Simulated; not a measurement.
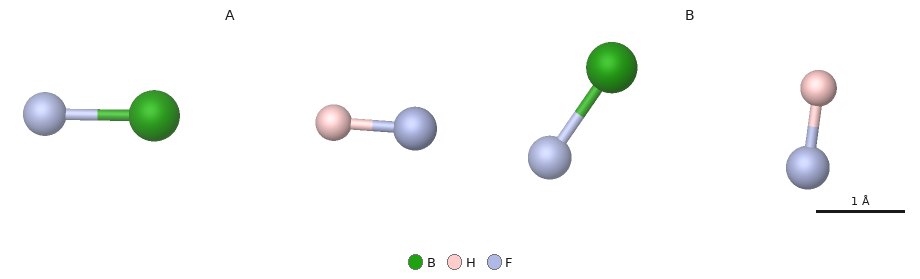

Two geometries of BHF2, drawn at one scale. One is the start of a relaxation, the other its converged end. A ball-and-stick model, seen face on.

Computed with RKS B3LYP-D4/def2-SVP. Set-up: no spin polarisation; force threshold 0.03 eV/Å; at most 50 steps.

Which one is relaxed?

Answer. Structure A is the relaxed one. The run was meant to prepare an end point of a later path (reaction) calculation, from a guessed geometry; whether the relaxed structure still is that end point isn't judged here. Over 15 accepted moves (19 points after the start) the energy falls by 0.076 eV. Largest force component: 0.26 eV/Å at the start, 0.0016 eV/Å at the end. The line search rejected the trial steps at points 1, 8, 10, 15 of the run, counted from 0. The forces were under the threshold at step 14 (counted from 0), but the run went on from there. The atom that moves furthest after the best rigid fit is an F atom (0.90 Å). By element the largest moves are F 0.90 Å, B 0.56 Å, H 0.49 Å. Among the contacts that change: F–H 0.927 → 0.938 Å, B–F 1.263 → 1.257 Å. Cost: 17 s on 1 thread of Arm Neoverse V1, with other jobs on the host, peak memory 0.1 GiB.

Limits of the set-up: the start holds two separate molecules, 2.4 Å apart at their closest, whose relative position is a soft coordinate.
